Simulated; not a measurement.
# Single-point calculation, with input and output: Cu

The run: single-point calculation of Cu (Fm-3m, 1 atom in the cell). Method and program: DFT, PBE, PAW with the program's default frozen-core files, scalar-relativistic, no spin polarisation.

Its volume is 0.49 times that of the source entry. It belongs to a series of runs on one base structure; here: volume scaled by 0.486, to set the pressure. Figures and captions count atoms from 1; the log counts them from 0 in places.

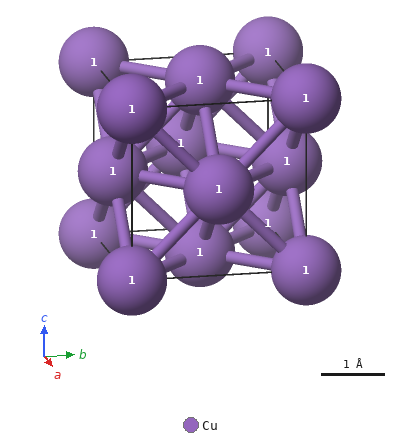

*The structure (ball-and-stick view of the cell 4 times as large as that of the calculation, set on its symmetry axes, seen slightly off an axis; atoms are numbered from 1 in the order of the input).*

Near neighbours in the crystal (not all of them lie inside the picture): Cu has 12 Cu at 2.02 Å.

**Input file**
```yaml
crystal:
  lattice:
    - [0.0, 1.4266739331, 1.4266739331]
    - [1.4266739331, 0.0, 1.4266739331]
    - [1.4266739331, 1.4266739331, 0.0]
  atoms:
    - { symbol: Cu, position: [0.0, 0.0, 0.0] }
kpoints:
  mp_grid: { grid: [23, 23, 23] }
scf:
  occupations: { method: fermi_dirac, width: 0.08 }
hamiltonian:
  xc: pbe
  pseudopotentials: { kind: paw }
output:
  forces: true
  stress: true
  eigenvalues: true
```

Machine: 1 thread of AMD EPYC (Zen 3), 32 GiB of memory available, shared host.

Run as:
```bash
dft run input.yaml --threads 1 --pin off --max-ram 3584MiB --backend cpu --events-out ev --progress --plain --runs-dir out
```

**Output**
```
Engine: dft, x86_64-unknown-linux-gnu
Pseudopotentials: kind: paw
Pseudopotential: Cu, paw, valence charge 19, recommended cutoff 420 eV (normal), Cu.paw
Functional definition: PBE
  parameter kappa = 0.804
  parameter beta = 0.06672455060314922
  exchange = pbe_x(kappa = kappa, mu = beta*pi^2/3)
  correlation = pbe_c(beta = beta)
Crystal: 1 atoms, lattice volume = 5.808 Å³
Basis set: ecut = 420 eV, 113 PW (Γ), exchange–correlation on 30×30×30 points (8 copies of the dense FFT grid, shifted against one another)
Bands: 14, of which v1, the nominal top of the filled ones, is band 10 counted from 1 (9 counted from 0)
Symmetry: 48 space group operations
Space group: Fm-3m (ITA 225), of the structure as read, at distance tolerance 1.8e-5 Å
k-points: 364 of 12167
Non-local potential: Cu, projectors of the file, l = 0: 3, l = 1: 2, l = 2: 3, l = 3: 1
PAW form: soft (Blöchl's): semilocal exchange-correlation on the pseudo side does not see the compensation charge
PAW one-centre angular grid: Cu, 590 points (default); XC on 64 Gauss nodes
Initial density: superposition of atomic densities (neutral atoms: chi_scale 0, normalization atom), corrected by the library's trained network
Initial wavefunctions: pseudopotential atomic-orbital guess
Functional: x = pbe(κ = 0.804, μ = 0.2195149727645171), c = pbe(β = 0.06672455060314922)
SCF iter   1: F=—  HF=-6619.454786 eV  |F-HF|=—  |Δ(HF+E_count)|=         —  Δρ=3.84e-2  dr2=3.92e-2  ethr=1.77e-3  ⟨swp⟩=5.7  Hψ=28796  notcnv=0
preconditioner: auto → none  [metal: Δε(μ)=0.046 eV  Ē_g=28.181 eV  σ=0.080 eV  W_gap=0.14  n_scr=0 (ndim 8)  ℏωp=51.1 eV  f_vac=0.000  D(μ)=0.17/eV (n_scr^D=0)]
SCF iter   2: F=—  HF=-6619.452253 eV  |F-HF|=—  |Δ(HF+E_count)|=   2.53e-3  Δρ=1.96e-2  dr2=9.54e-3  ethr=2.06e-4  ⟨swp⟩=2.7  Hψ=12012  notcnv=0  defer=98
SCF iter   3: F=—  HF=-6619.446693 eV  |F-HF|=—  |Δ(HF+E_count)|=   5.56e-3  Δρ=5.11e-3  dr2=6.90e-4  ethr=5.02e-5  ⟨swp⟩=2.6  Hψ=9513  notcnv=0  defer=98
SCF iter   4: F=—  HF=-6619.448116 eV  |F-HF|=—  |Δ(HF+E_count)|=   1.42e-3  Δρ=7.32e-4  dr2=1.23e-5  ethr=3.63e-6  ⟨swp⟩=2.2  Hψ=7974  notcnv=0  defer=98
SCF iter   5: F=—  HF=-6619.448113 eV  |F-HF|=—  |Δ(HF+E_count)|=   2.12e-6  Δρ=6.90e-5  dr2=1.04e-7  ethr=6.47e-8  ⟨swp⟩=2.5  Hψ=8710  notcnv=0  defer=98
SCF iter   6: F=-6619.448113 eV  HF=-6619.448113 eV  |F-HF|=4.74e-10  |Δ(HF+E_count)|=   5.24e-8  Δρ=6.43e-6  dr2=8.40e-10  ethr=5.26e-10  ⟨swp⟩=7.7  Hψ=27012  notcnv=0
SCF 1 converged in 6 iterations: F = -6619.448113 eV  dr2 = 8.40e-10
  greatest PAW one-centre occupation: 1.000 electrons in one spin orbital (limit 2), on the Cu atom at site 0 (counted from 0), in its partial waves of l = 0
SCF converged after 6 iterations
Free energy (F): -6619.448113 eV
Harris-Foulkes:  -6619.448113 eV  (|F-HF|=4.74e-10)
Internal energy: -6619.444450 eV  (E = F + TS)
E sigma→0 (E₀):  -6619.446282 eV
Entropy (-TS):   -0.003663 eV (-3.663 meV/atom)
Fermi energy:    39.686413 eV
--- Per-component energies (eV) ---
  E_band       = 5.416128
  E_kinetic    = 317.067259
  E_local      = -2667.358437  (includes V_loc(G=0)·N_el)
  E_nonlocal   = 402.916538
  E_hartree    = 1267.223663
  E_xc         = -97.009062
  E_vxc        = -125.714085  (∫ρ·V_xc dr)
  E_paw        = -1665.899408  (= ΣΔE_a)
  E_vpaw       = -455.940810  (= ΣTr[D̂ρ^β])
  E_aug_tail   = 0.000305  (compensation charges beyond the density's cutoff)
  E_ewald      = -4176.385310
  E_smearing   = -0.003663  (= −TS)
  E_closure    = 0.000000  (closes the sum)
  Σ components = -6619.448113   (vs F -6619.448113, Δ=0.00e0)
--- Forces (eV/Å), atoms counted from 1 ---
  atom   1  Cu    -0.00000000     0.00000000     0.00000000
  max |Σ_I F_I| component: 1.07e-31 eV/Å
--- Stress (GPa, compression-positive) ---
      599.723976      -0.000000      -0.000000
       -0.000000     599.723976       0.000000
       -0.000000       0.000000     599.723976
  P = ⅓ Tr σ = 599.7240 GPa (5997.240 kbar)
--- Band table (eV; the first three rows and the last of 364) ---
  k-point 0: bands = ["-76.4721", "-33.0710", "-33.0710", "-33.0710", "22.9133", "32.3623", "32.3623", "32.3623", "34.8366", "34.8366", "66.5699", "75.1982", "75.1982", "75.1982"]
  k-point 1: bands = ["-76.4661", "-33.0969", "-33.0742", "-33.0742", "23.0323", "32.3141", "32.4004", "32.4004", "34.8170", "34.8170", "66.5411", "73.8445", "75.1493", "75.1493"]
  k-point 2: bands = ["-76.4488", "-33.1724", "-33.0837", "-33.0837", "23.3836", "32.1794", "32.5056", "32.5056", "34.7680", "34.7680", "66.3240", "71.4590", "75.0198", "75.0198"]
  k-point 363: bands = ["-76.0472", "-33.9641", "-33.9191", "-33.5563", "28.9939", "30.7474", "31.2125", "34.6172", "36.9372", "49.0228", "49.4392", "52.5675", "56.5664", "78.1563"]
```

**Results in brief**

| quantity | value |
| --- | --- |
| outcome | converged |
| space group (tolerance 0.01 Å) | Fm-3m (225) |
| electrons treated | 19 |
| free energy | −6619.4481 eV |
| Fermi energy | 39.686 eV |
| pressure | 599.72 GPa |
| largest force (length of the vector) | under 0.001 eV/Å |
| wall time | 2.1 s |
| peak memory | 0.36 GiB |

The cell is under a pressure of 600 GPa at this level, so it is not at its equilibrium volume.
